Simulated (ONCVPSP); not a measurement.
## Cr: pseudopotential generation

Chromium (Cr, Z = 24), core [Ne] 3s2, reference valence 3p6 3d5.5 4s0.5, valence charge 12. Computed at this level: ONCV potential, LDA (Perdew-Wang 92), scalar-relativistic, made with ONCVPSP 4.0.1.

### Input file
```
# ATOM AND REFERENCE CONFIGURATION
# atsym  z   nc   nv     iexc    psfile
  Cr 24.00    4    3  -001012      upf
#
#   n    l    f
    1    0    2.00
    2    0    2.00
    2    1    6.00
    3    0    2.00
    3    1    6.00
    3    2    5.50
    4    0    0.50
#
# PSEUDOPOTENTIAL AND OPTIMIZATION
# lmax
    2
#
#   l,   rc,      ep,       ncon, nbas, qcut
    0    2.70    0.00    3    7    3.00
    1    1.15    0.00    3    6   13.10
    2    1.45    0.00    5    9    8.90
#
# LOCAL POTENTIAL
# lloc, lpopt,  rc(5),   dvloc0
    4    5    1.00    7.00
#
# VANDERBILT-KLEINMAN-BYLANDER PROJECTORs
# l, nproj, debl
    0    2    1.20
    1    2    1.30
    2    1    2.00
#
# MODEL CORE CHARGE
# icmod, fcfact, rcfact
    3    5.50    1.70
#
# LOG DERIVATIVE ANALYSIS
# epsh1, epsh2, depsh
   -3.00    5.00    0.02
#
# OUTPUT GRID
# rlmax, drl
    6.00    0.01
#
# TEST CONFIGURATIONS
# ncnf
    4
# nvcnf
#   n    l    f
    3
    3    1    6.00
    3    2    5.00
    4    0    1.00
#
    3
    3    1    6.00
    3    2    5.00
    4    0    0.00
#
    3
    3    1    6.00
    3    2    4.00
    4    0    0.00
#
    4
    3    1    6.00
    3    2    5.00
    4    0    0.00
    4    1    1.00
#
```

Hardware: 1 CPU thread, shared host.

Run as:
```bash
oncvpsp.x < Cr.dat > Cr.out
```

### Log (extracts)
```
ONCVPSP  (Optimized Norm-Conservinng Vanderbilt PSeudopotential)
scalar-relativistic version 4.0.1

#   n    l    f        energy (Ha)
    1    0    2.00    -2.1555139E+02
    2    0    2.00    -2.4401732E+01
    2    1    6.00    -2.0537583E+01
    3    0    2.00    -2.6541669E+00
    3    1    6.00    -1.6191074E+00
    3    2    5.50    -7.8668661E-02
    4    0    0.50    -1.4328215E-01

Reference configufation results
  iterations    32
  all-electron total energy (Ha)   -1.04845503D+03

Begin loop to  construct optimized pseudo wave functions
and semi-local pseudopoentials for all angular momenta

   Wellstate for l =  0  n =  6
     eigenvalue =   1.0567
     asymptotic potential =   1.5567
     half-point radius =  6.0306

Calculating optimized projector #   1

 for l=   0

    Fraction of norm inside rc  0.318327
    Optimizing pswf for qcut=   2.99 a_B^-1,  ecut=   4.48 Ha
    Residual kinetic energy error=  3.48D-05 Ha

    Energy error per electron        Cutoff
         Ha          eV             Ha
         0.01000     0.27211        1.66
         0.00100     0.02721        3.02
         0.00010     0.00272        4.00
         0.00001     0.00027       10.56

Calculating optimized projector #   2

 for l=   0

    Fraction of norm inside rc  0.146343
    Optimizing pswf for qcut=   2.99 a_B^-1,  ecut=   4.48 Ha
    Residual kinetic energy error=  3.39D-04 Ha

    Energy error per electron        Cutoff
         Ha          eV             Ha
         0.01000     0.27211        3.10
         0.00100     0.02721        4.01
         0.00010     0.00272        6.85
         0.00001     0.00027       18.06

WARNING wellstate: negative energy specified for n= 4 l=  1
WARNING scattering state with energy  0.25000000
WARNING will be used for the first projector

   Wellstate for l =  1  n =  4
     eigenvalue =   0.2500
     asymptotic potential =   0.7500
     half-point radius =  3.7990

Calculating optimized projector #   1

 for l=   1

    Fraction of norm inside rc  0.723805
    Optimizing pswf for qcut=  13.09 a_B^-1,  ecut=  85.67 Ha
    Residual kinetic energy error=  1.03D-07 Ha

    Energy error per electron        Cutoff
         Ha          eV             Ha
         0.01000     0.27211       19.51
         0.00100     0.02721       44.93
         0.00010     0.00272       59.74
         0.00001     0.00027       70.25

Calculating optimized projector #   2

 for l=   1

    Fraction of norm inside rc  0.053798
    Optimizing pswf for qcut=  13.09 a_B^-1,  ecut=  85.67 Ha
    Residual kinetic energy error=  1.69D-08 Ha

    Energy error per electron        Cutoff
         Ha          eV             Ha
         0.01000     0.27211       15.09
         0.00100     0.02721       21.71
         0.00010     0.00272       49.00
         0.00001     0.00027       62.68

Calculating optimized projector #   1

 for l=   2

    Fraction of norm inside rc  0.561392
    Optimizing pswf for qcut=   8.90 a_B^-1,  ecut=  39.58 Ha
    Residual kinetic energy error=  1.08D-03 Ha

    Energy error per electron        Cutoff
         Ha          eV             Ha
         0.01000     0.27211       32.44
         0.00100     0.02721       40.14
         0.00010     0.00272      128.85

Construct Vanderbilt / Kleinmman-Bylander projectors

B matrix Hermiticity error, ll=   0
   1   2   -3.2934E-05

  Orthonormal projector coefficients  4.4352E+00  3.4561E-01

B matrix Hermiticity error, ll=   1
   1   2    1.7485E-04

  Orthonormal projector coefficients -2.1939E+00  1.6286E+00

Model core correction analysis
  based on d2Exc/dn_idn_j

d2excae - all-electron derivatives

   -3.444970D-02   -2.189890D-02   -2.510448D-03
   -2.189916D-02   -1.962197D-02   -1.120590D-02
   -2.510293D-03   -1.119723D-02   -3.227057D-02

d2excps - pseudofunction derivatives with no core correction

   -4.325169D-02   -2.776730D-02   -2.338578D-03
   -2.776793D-02   -2.325732D-02   -1.141389D-02
   -2.338426D-03   -1.140523D-02   -3.239305D-02

rms 2nd derivative error    4.212837E-03

rmatch, rhocmatch    0.5030   20.6332

Teter function model core charge with specified parameters

d2excps - pseudofunction derivatives with core correction

   -3.410712D-02   -2.328651D-02   -2.296158D-03
   -2.328674D-02   -2.091615D-02   -1.139034D-02
   -2.296000D-03   -1.138168D-02   -3.239248D-02

rms 2nd derivative error    8.040084E-04

Pseudoatom total energy  -59.860304

Diagnostic tests using Vanderbilt-Kleinman-Bylander pseudopotentials
  1 or more projectors used as specified by nproj input data

   l    rcore       rmatch      e in        delta e   norm test  slope test

   0   2.7013746   2.7833942  -0.1432822   0.0000067   1.0000155   1.0146978
   0   2.7013746   2.7833942   1.0567178  -0.0000045   1.0000976   1.0000976

   1   1.1552382   1.1903138  -1.6191074   0.0000031   1.0001265   1.0001683
   1   1.1552382   1.1903138   0.2500000   0.0000484   1.0002843   1.0002843

   2   1.4500896   1.4941174  -0.0786687   0.0000010   1.0000029   1.0000023

 Testing for bound ghosts
   n   l    E NL Schr. Eq   E Basis Diag.   E Cutoff

   1   0       -0.143275       -0.139486     25.56

   2   1       -1.619104       -1.618216    115.78

   3   2       -0.078668       -0.062739    163.62

 Testing for highly-localized positive-energy ghosts
       l    <radius>/rc     E Basis Diag.   E Cutoff

       0        0.207127        0.095672     25.56  WARNING - GHOST(+)

Test configuration 0

   n   l     f        eae           eps        diff
   1   0  2.0000 -215.55139098
   2   0  2.0000  -24.40173226
   2   1  6.0000  -20.53758314
   3   0  2.0000   -2.65416692
   3   1  6.0000   -1.61910744   -1.61910438    3.07D-06
   3   2  5.5000   -0.07866866   -0.07866768    9.82D-07
   4   0  0.5000   -0.14328215   -0.14327542    6.73D-06

    Total energies and differences
      AE_ref= -1.04845503D+03  AE_tst= -1.04845503D+03  dif=  0.00D+00
      PS_ref= -5.98603038D+01  PS_tst= -5.98603038D+01  dif=  1.42D-14
      PSP excitation error= -1.42D-14

Test configuration 1

psatom: WARNING lschvkbb convergence error n,l,iter=   3   2  21
ea(ii),et,emin,emax -8.651038E-02 -9.516142E-02 -9.516142E-02 -9.516142E-02
run_config: WARNING for fully non-local PS atom, stg. 1
 WARNING no output for configuration 2

Test configuration 2

   n   l     f        eae           eps        diff
   1   0  2.0000 -215.85898812
   2   0  2.0000  -24.70715512
   2   1  6.0000  -20.84311715
   3   0  2.0000   -2.96327971
   3   1  6.0000   -1.92781864   -1.92691223    9.06D-04
   3   2  5.0000   -0.37339174   -0.37313999    2.52D-04

    Total energies and differences
      AE_ref= -1.04845503D+03  AE_tst= -1.04821909D+03  dif=  2.36D-01
      PS_ref= -5.98603038D+01  PS_tst= -5.96244115D+01  dif=  2.36D-01
      PSP excitation error=  4.96D-05

Test configuration 3

psatom: WARNING lschvkbb convergence error n,l,iter=   3   2   3
ea(ii),et,emin,emax -7.866768E-02 -8.653445E-02 -8.653445E-02 -8.653445E-02
run_config: WARNING for fully non-local PS atom, stg. 1
 WARNING no output for configuration 4

Test configuration 4

   n   l     f        eae           eps        diff
   1   0  2.0000 -215.64900916
   2   0  2.0000  -24.50253825
   2   1  6.0000  -20.63792890
   3   0  2.0000   -2.75476920
   3   1  6.0000   -1.71850255   -1.71794746    5.55D-04
   3   2  5.0000   -0.16492077   -0.16471648    2.04D-04
   4   1  1.0000   -0.06775303   -0.06779241   -3.94D-05

    Total energies and differences
      AE_ref= -1.04845503D+03  AE_tst= -1.04836360D+03  dif=  9.14D-02
      PS_ref= -5.98603038D+01  PS_tst= -5.97690033D+01  dif=  9.13D-02
      PSP excitation error=  1.23D-04
```

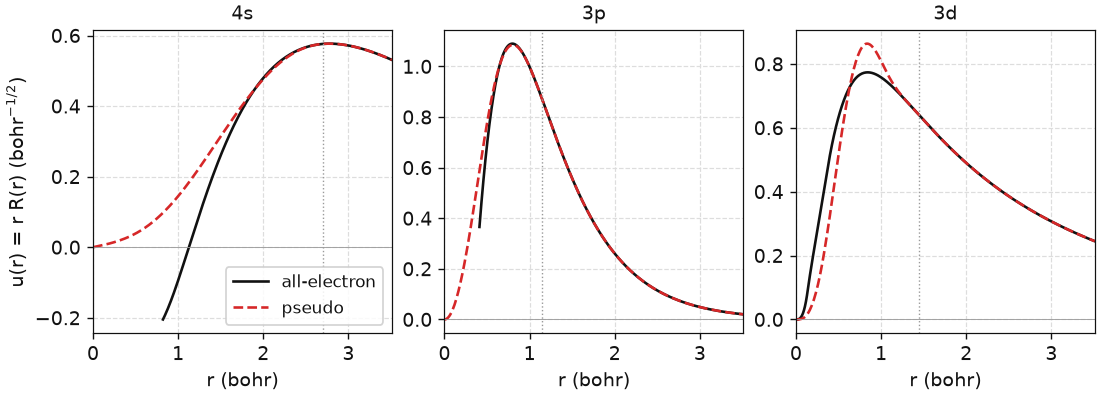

Fig. 1: Partial waves u(r) = r R(r), all-electron (solid) and pseudo (dashed). Dotted lines mark the matching radii. The innermost oscillations of some all-electron curves aren't drawn. Pseudo-waves: 4s has no node; 3p has no node; 3d has no node.

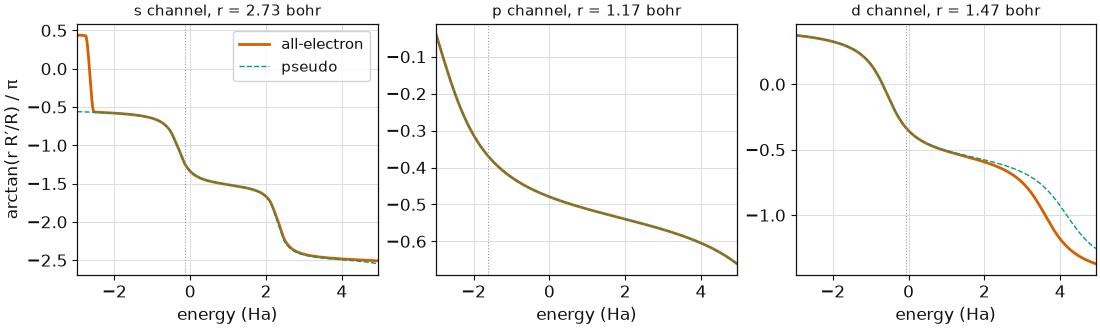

Fig. 2: Unwrapped phase arctan(r R′/R) in units of π against energy, all-electron (solid) and pseudo (dashed); the pseudo phase is matched to the all-electron one at the reference energy. Here R(r) is the radial function. A near-vertical step is a level narrower than the spacing of the points behind the curves. The dotted line marks the reference energy of the channel. Not drawn: f: not judged.

- Range over which the phases agree within 0.05 rad: s: between about -2.6 and 2.2 Ha; p: over the whole range drawn; d: up to about 2.0 Ha.
- Ghost states: Going away from the reference energies, the phases part by more than π/2 in: s at about -2.7 Ha (below its reference energy, pseudo phase lower, at the 3s core level, which only the all-electron atom has). Such a step is either a state that only one of the two atoms has or an ordinary level shifted in energy. The separate test gives: no bound ghost flagged; GHOST(+) flagged for s at 2.60 eV.

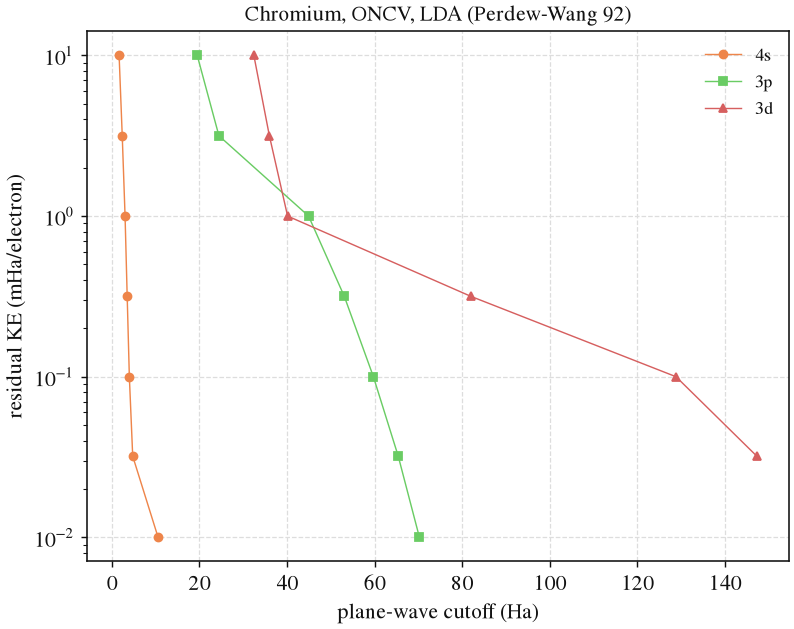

Fig. 3: Residual kinetic energy of the pseudo-waves (the first of each channel, and further valence shells) beyond the plane-wave cutoff, as the generator prints it.

- Cutoffs for the occupied states: 45 Ha for 1 mHa and 129 Ha for 0.1 mHa per electron. The first is set by 3p.
- Cutoffs for 1 mHa per electron: 3p: 45 Ha; 3d: 40 Ha; 4s: 3.0 Ha.

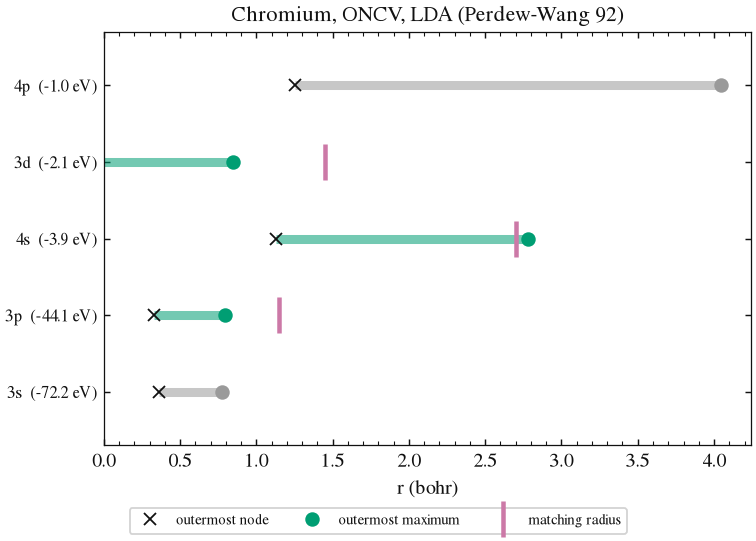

Fig. 4: Outer shells of the all-electron reference atom: each bar runs from the outermost node (or the nucleus) to the outermost maximum of u(r); the tick is the radius chosen for the pseudo-wave. Shells without a tick have no pseudo-wave of their own. Levels, nodes and maxima are from ld1.x, scalar-relativistic.

- Radii against the shells: 3p: 1.15 bohr, outside the maximum; 4s: 2.70 bohr, between node and maximum; 3d: 1.45 bohr, outside the maximum.

### Results in brief

- outcome: generated
- cutoffs needed: 45 Ha and 129 Ha (the cutoffs at which the residual kinetic energy of the hardest occupied pseudo-wave falls to 1 and 0.1 mHa per electron)
- ghost test: no bound ghost flagged; GHOST(+) flagged for s at 2.60 eV
- configuration tests: 2 of 4 tests not solved
- rms error of d²Exc/dni dnj: 4.21 mHa without and 0.80 mHa with the model core
- largest excitation error among the tests solved: +3.3 meV (all-electron minus pseudo) for 3p6 3d5 4s0 4p1
- range over which the phases arctan(r R′/R) at the test radius agree within 0.05 rad (a looser test near the poles than one of phase shifts): s: between about -2.6 and 2.2 Ha; p: over the whole range computed; d: up to about 2.0 Ha; f: not judged, local potential alone
- wall time: 2.4 s

### Remarks

Warnings of the program, in the generation or the tests: wellstate: negative energy specified for n= 4 l= 1; psatom: WARNING lschvkbb convergence error n,l,iter= 3 2 21.
